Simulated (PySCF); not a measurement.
# ReO₄−: NMR shieldings

What do calculations give for the NMR shieldings of ReO₄− (`[O]=[Re](=[O])(=[O])[O-]`)?

Programs: PySCF 2.14.0, with routines of our own; each step states its level. All values are computed. Atoms count from 0.

## Step 1: The system as given

5 atoms, charge -1, multiplicity 1; geometry from: GFN2-xTB.

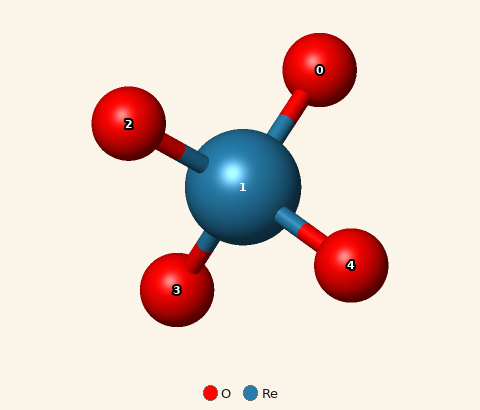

The starting geometry (oxygen red, rhenium blue); sticks join atoms by distance alone.

## Step 2: Geometry optimisation at PBE0-D3(BJ)/def2-SVP

Job settings and geometry (Å):

```
{"job": {"xc": "PBE0", "basis": "def2-SVP", "d3": "d3bj", "grid": 1, "maxiter": 30, "shake": 0.01, "kind": "geom"}, "charge": -1, "multiplicity": 1}
O     -0.419410    -1.324750    -0.989980
Re    -0.003800    -0.003920    -0.005700
O     -0.286920     1.452550    -0.836140
O     -0.895080    -0.024240     1.407120
O      1.638780    -0.133620     0.386810
```

The run is started by

```console
> OMP_NUM_THREADS=1 python heavy_run.py task.json out
```

This one command runs all jobs of the session in turn.

The log of the run:

```text
step   0  E = -378.84028254  max force = 0.061963
step   1  E = -378.84323310  max force = 0.041164
step   2  E = -378.84799688  max force = 0.006944
step   3  E = -378.84807996  max force = 0.003075
step   4  E = -378.84809076  max force = 0.000170
optimisation converged
```

It took 16 s on 1 thread of Arm Neoverse V2, shared host; peak memory 0.37 GiB.

Step by step:

```tsv
step	energy from step 0 (eV)	largest force component (eV/Å)
0	0.0000	3.1863
1	-0.0803	2.1167
2	-0.2099	0.3571
3	-0.2122	0.1581
4	-0.2125	0.0087
```

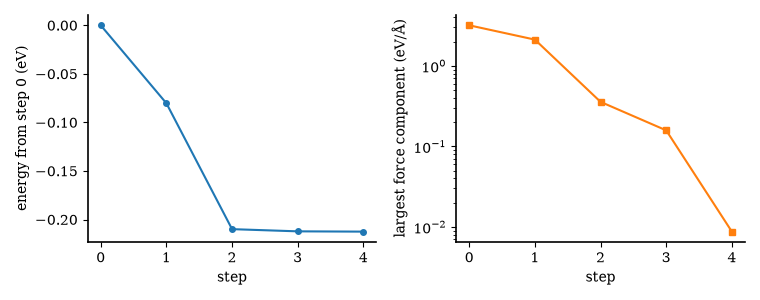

Energy and force, step by step.

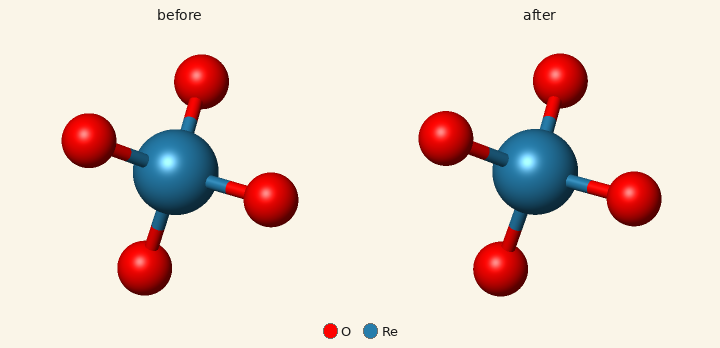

Before and after, at one scale.

Close pairs (by a distance rule), those that changed most:

```tsv
bond	before (Å)	after (Å)	change (Å)
Re1–O3	1.671	1.729	+0.059
Re1–O4	1.694	1.730	+0.036
O0–Re1	1.699	1.730	+0.031
Re1–O2	1.700	1.729	+0.029
```

The next job starts from the end point, and lists it.

```tsv
at the end point	value
point group (found at 0.08 Å tolerance)	Td
rotational constants (GHz, main isotopes)	3.964, 3.962, 3.959
```

## Step 3: NMR shieldings: PBE0/pcJ-1 Re:dyall-v2z (PBE0), spin–orbit

Job settings and geometry (Å):

```
{"job": {"kind": "hnmr", "xc": "PBE0", "basis": {"default": "pcJ-1", "Re": "dyall-v2z"}, "rel": "so"}, "charge": -1, "multiplicity": 1}
O     -0.277241    -1.675729    -1.353901
Re     0.184074    -0.325749    -0.376180
O     -0.123405     1.141283    -1.237856
O     -0.734823    -0.334286     1.088916
O      1.869478    -0.432297    -0.002235
```

Method: PBE0/pcJ-1 Re:dyall-v2z GIAO NMR shielding, X2C with spin-orbit coupling, screened-nuclear two-electron part, Gaussian nuclei, gas phase.

The log of the run:

```text
spin-free SCF
coarse grid: 29656 points
cycle   1  E = -16992.2137602451  dE =  1.231e+00  |g| = 4.124e+00  |ddm| = 2.578e+00
cycle   2  E = -16977.9453528922  dE =  1.427e+01  |g| = 1.195e+01  |ddm| = 9.308e+00
cycle   3  E = -16994.0451805196  dE = -1.610e+01  |g| = 1.864e+00  |ddm| = 7.203e+00
cycle   4  E = -16994.5392548924  dE = -4.941e-01  |g| = 5.684e-01  |ddm| = 9.692e-01
cycle   5  E = -16994.5510063038  dE = -1.175e-02  |g| = 3.022e-01  |ddm| = 3.052e-01
cycle   6  E = -16994.5653588631  dE = -1.435e-02  |g| = 7.459e-02  |ddm| = 1.671e-01
cycle   7  E = -16994.5656798187  dE = -3.210e-04  |g| = 5.387e-02  |ddm| = 5.814e-02
cycle   8  E = -16994.5662188924  dE = -5.391e-04  |g| = 3.108e-03  |ddm| = 2.745e-02
cycle   9  E = -16994.5662194496  dE = -5.573e-07  |g| = 1.005e-03  |ddm| = 1.179e-03
final grid: 60424 points
cycle  10  E = -16994.5664449181  dE = -6.498e-05  |g| = 4.134e-02  |ddm| = 2.167e-03
cycle  11  E = -16994.5664334374  dE =  1.148e-05  |g| = 9.907e-03  |ddm| = 5.696e-03
cycle  12  E = -16994.5663500931  dE =  8.334e-05  |g| = 2.763e-02  |ddm| = 1.582e-02
cycle  13  E = -16994.5664463157  dE = -9.622e-05  |g| = 4.581e-04  |ddm| = 1.135e-02
cycle  14  E = -16994.5664463475  dE = -3.175e-08  |g| = 1.040e-04  |ddm| = 2.374e-04
cycle  15  E = -16994.5664463495  dE = -2.023e-09  |g| = 9.791e-06  |ddm| = 5.381e-05
converged SCF energy = -16994.5664463495
two-component SCF
cycle   1  E = -16986.6301486284  dE = -1.699e+04  |FDS-SDF| = 4.509e+02
cycle   2  E = -17007.7020172174  dE = -2.107e+01  |FDS-SDF| = 1.441e+00
cycle   3  E = -17007.7060773998  dE = -4.060e-03  |FDS-SDF| = 1.195e-01
cycle   4  E = -17007.7056439997  dE =  4.334e-04  |FDS-SDF| = 1.555e-01
cycle   5  E = -17007.7064152541  dE = -7.713e-04  |FDS-SDF| = 2.958e-02
cycle   6  E = -17007.7065005038  dE = -8.525e-05  |FDS-SDF| = 1.215e-02
cycle   7  E = -17007.7065289361  dE = -2.843e-05  |FDS-SDF| = 1.890e-03
cycle   8  E = -17007.7065323546  dE = -3.418e-06  |FDS-SDF| = 5.328e-04
cycle   9  E = -17007.7065324695  dE = -1.149e-07  |FDS-SDF| = 1.784e-04
cycle  10  E = -17007.7065324860  dE = -1.653e-08  |FDS-SDF| = 5.420e-05
converged, E = -17007.7065324860

Field gradients (au) and densities at the nuclei (bohr^-3)
atom        Vxx        Vyy        Vzz        centre      nuclear mean
  0 O     -0.1144    -0.1160     0.2305        311.517        311.506
  1 Re    -0.0032    -0.0185     0.0217    1549167.391    1433108.529
  2 O     -0.1148    -0.1156     0.2305        311.517        311.506
  3 O     -0.1154    -0.1155     0.2309        311.517        311.506
  4 O     -0.1147    -0.1157     0.2304        311.517        311.506
without picture change
  1 Re                           0.0260                   3978629.885

Core orbital energies (eV)
atom   shell        mean    spread
  1 Re 1s       -71556.975   0.000
  1 Re 2s       -12438.570   0.000
  1 Re 3s        -2894.340   0.000
  1 Re 4s         -610.701   0.000
  1 Re 5s          -86.867   0.000
  1 Re 2p1/2    -11896.086   0.000
  1 Re 2p3/2    -10460.288   0.000
  1 Re 3p1/2     -2652.621   0.000
  1 Re 3p3/2     -2338.963   0.000
  1 Re 4p1/2      -509.501   0.000
  1 Re 4p3/2      -436.003   0.000
  1 Re 5p1/2       -55.629   0.000
  1 Re 5p3/2       -44.579   0.001
  1 Re 3d3/2     -1934.496   0.000
  1 Re 3d5/2     -1866.668   0.001
  1 Re 4d3/2      -269.807   0.000
  1 Re 4d5/2      -256.058   0.004
  1 Re 4f5/2       -45.485   0.005
  1 Re 4f7/2       -42.940   0.010

vertical triplet (scalar unrestricted SCF): 4.884 eV

Shielding tensors (ppm)
atom      isotropic    diamagn.    paramagn.     s11        s22        s33       span
  0 O      -304.46      405.81     -710.27    -368.38    -367.14    -177.86     190.52
  1 Re     3403.12     7890.80    -4487.68    3395.20    3404.24    3409.91      14.70
  2 O      -304.30      406.18     -710.48    -367.82    -367.25    -177.84     189.98
  3 O      -304.48      406.38     -710.86    -367.94    -367.62    -177.89     190.04
  4 O      -304.58      406.01     -710.59    -368.34    -367.54    -177.86     190.48
```

Run time: 5.4 min. Hardware: 1 thread of Arm Neoverse V2, shared host; peak memory 1.7 GiB.

In short:

```tsv
quantity	value
energy from spin-orbit coupling	-13.1401 Eh
```

## Step 4: NMR shieldings: KT2/pcJ-1 Re:dyall-v2z (KT2), spin–orbit

Job settings and geometry (Å):

```
{"job": {"kind": "hnmr", "xc": "KT2", "basis": {"default": "pcJ-1", "Re": "dyall-v2z"}, "rel": "so"}, "charge": -1, "multiplicity": 1}
O     -0.277241    -1.675729    -1.353901
Re     0.184074    -0.325749    -0.376180
O     -0.123405     1.141283    -1.237856
O     -0.734823    -0.334286     1.088916
O      1.869478    -0.432297    -0.002235
```

Method: KT2/pcJ-1 Re:dyall-v2z GIAO NMR shielding, X2C with spin-orbit coupling, screened-nuclear two-electron part, Gaussian nuclei, gas phase.

The log of the run:

```text
spin-free SCF
coarse grid: 29656 points
cycle   1  E = -17032.3785607546  dE =  1.947e+00  |g| = 2.111e+01  |ddm| = 2.589e+00
cycle   2  E = -17013.1414055558  dE =  1.924e+01  |g| = 1.261e+01  |ddm| = 1.135e+01
cycle   3  E = -16807.9468671640  dE =  2.052e+02  |g| = 3.858e+01  |ddm| = 5.947e+01
cycle   4  E = -17027.4517345162  dE = -2.195e+02  |g| = 6.889e+00  |ddm| = 5.781e+01
cycle   5  E = -17026.6198011326  dE =  8.319e-01  |g| = 6.755e+00  |ddm| = 6.838e+00
cycle   6  E = -17034.8695792269  dE = -8.250e+00  |g| = 1.260e+00  |ddm| = 4.065e+00
cycle   7  E = -17034.9660442856  dE = -9.647e-02  |g| = 1.048e+00  |ddm| = 5.600e-01
cycle   8  E = -17035.0213403806  dE = -5.530e-02  |g| = 8.592e-01  |ddm| = 3.369e-01
cycle   9  E = -17035.0550878745  dE = -3.375e-02  |g| = 7.221e-01  |ddm| = 2.609e-01
cycle  10  E = -17035.0873220298  dE = -3.223e-02  |g| = 4.840e-01  |ddm| = 1.574e-01
cycle  11  E = -17035.1030930156  dE = -1.577e-02  |g| = 3.041e-01  |ddm| = 2.867e-01
cycle  12  E = -17035.1171698379  dE = -1.408e-02  |g| = 1.279e-01  |ddm| = 2.082e-01
cycle  13  E = -17035.1200451032  dE = -2.875e-03  |g| = 7.466e-03  |ddm| = 6.852e-02
cycle  14  E = -17035.1200234130  dE =  2.169e-05  |g| = 1.273e-02  |ddm| = 9.298e-03
cycle  15  E = -17035.1200554373  dE = -3.202e-05  |g| = 1.094e-03  |ddm| = 6.881e-03
cycle  16  E = -17035.1200556484  dE = -2.111e-07  |g| = 2.970e-04  |ddm| = 6.115e-04
final grid: 60424 points
cycle  17  E = -17035.0850700462  dE = -1.544e-02  |g| = 7.615e+00  |ddm| = 1.741e-03
cycle  18  E = -17035.0850895463  dE = -1.950e-05  |g| = 3.086e-01  |ddm| = 1.698e-03
cycle  19  E = -17035.0850616504  dE =  2.790e-05  |g| = 1.295e-02  |ddm| = 7.597e-03
cycle  20  E = -17035.0848424846  dE =  2.192e-04  |g| = 3.751e-02  |ddm| = 2.444e-02
cycle  21  E = -17035.0850898096  dE = -2.473e-04  |g| = 2.593e-03  |ddm| = 1.845e-02
cycle  22  E = -17035.0850909685  dE = -1.159e-06  |g| = 2.645e-04  |ddm| = 1.232e-03
cycle  23  E = -17035.0850909755  dE = -6.996e-09  |g| = 3.639e-05  |ddm| = 1.147e-04
converged SCF energy = -17035.0850909755
two-component SCF
cycle   1  E = -17027.1291734549  dE = -1.703e+04  |FDS-SDF| = 4.517e+02
cycle   2  E = -17048.2561339063  dE = -2.113e+01  |FDS-SDF| = 6.518e-01
cycle   3  E = -17048.2551140372  dE =  1.020e-03  |FDS-SDF| = 1.863e-01
cycle   4  E = -17048.2431717137  dE =  1.194e-02  |FDS-SDF| = 3.736e-01
cycle   5  E = -17048.2545873459  dE = -1.142e-02  |FDS-SDF| = 1.062e-01
cycle   6  E = -17048.2565216118  dE = -1.934e-03  |FDS-SDF| = 1.011e-02
cycle   7  E = -17048.2565356103  dE = -1.400e-05  |FDS-SDF| = 1.363e-03
cycle   8  E = -17048.2565355955  dE =  1.477e-08  |FDS-SDF| = 1.202e-03
cycle   9  E = -17048.2565358684  dE = -2.729e-07  |FDS-SDF| = 2.261e-04
cycle  10  E = -17048.2565358782  dE = -9.757e-09  |FDS-SDF| = 1.953e-05
converged, E = -17048.2565358782

Field gradients (au) and densities at the nuclei (bohr^-3)
atom        Vxx        Vyy        Vzz        centre      nuclear mean
  0 O     -0.1033    -0.1051     0.2084        321.111        321.101
  1 Re    -0.0030    -0.0170     0.0201    1580670.495    1464142.169
  2 O     -0.1039    -0.1049     0.2088        321.112        321.101
  3 O     -0.1044    -0.1046     0.2090        321.112        321.101
  4 O     -0.1037    -0.1048     0.2085        321.112        321.101
without picture change
  1 Re                           0.0240                   4053594.260

Core orbital energies (eV)
atom   shell        mean    spread
  1 Re 1s       -71521.702   0.000
  1 Re 2s       -12404.247   0.000
  1 Re 3s        -2872.514   0.000
  1 Re 4s         -598.585   0.000
  1 Re 5s          -81.910   0.000
  1 Re 2p1/2    -11859.704   0.000
  1 Re 2p3/2    -10425.653   0.000
  1 Re 3p1/2     -2631.650   0.000
  1 Re 3p3/2     -2319.225   0.000
  1 Re 4p1/2      -498.188   0.000
  1 Re 4p3/2      -425.425   0.000
  1 Re 5p1/2       -51.759   0.000
  1 Re 5p3/2       -40.977   0.001
  1 Re 3d3/2     -1919.485   0.000
  1 Re 3d5/2     -1851.852   0.001
  1 Re 4d3/2      -261.621   0.000
  1 Re 4d5/2      -248.072   0.004
  1 Re 4f5/2       -41.467   0.005
  1 Re 4f7/2       -38.976   0.010

Shielding tensors (ppm)
atom      isotropic    diamagn.    paramagn.     s11        s22        s33       span
  0 O      -246.23      410.61     -656.85    -292.70    -291.56    -154.44     138.26
  1 Re     3474.69     7901.18    -4426.49    3467.48    3475.75    3480.82      13.34
  2 O      -246.08      411.02     -657.10    -292.15    -291.65    -154.44     137.71
  3 O      -246.30      411.24     -657.54    -292.35    -292.05    -154.49     137.87
  4 O      -246.38      410.84     -657.22    -292.71    -291.99    -154.43     138.28
```

It took 65 s on 1 thread of Arm Neoverse V2, shared host; peak memory 1.3 GiB.

Key values:

```tsv
quantity	value
energy from spin-orbit coupling	-13.1714 Eh
```

[end of part 1 of 2]
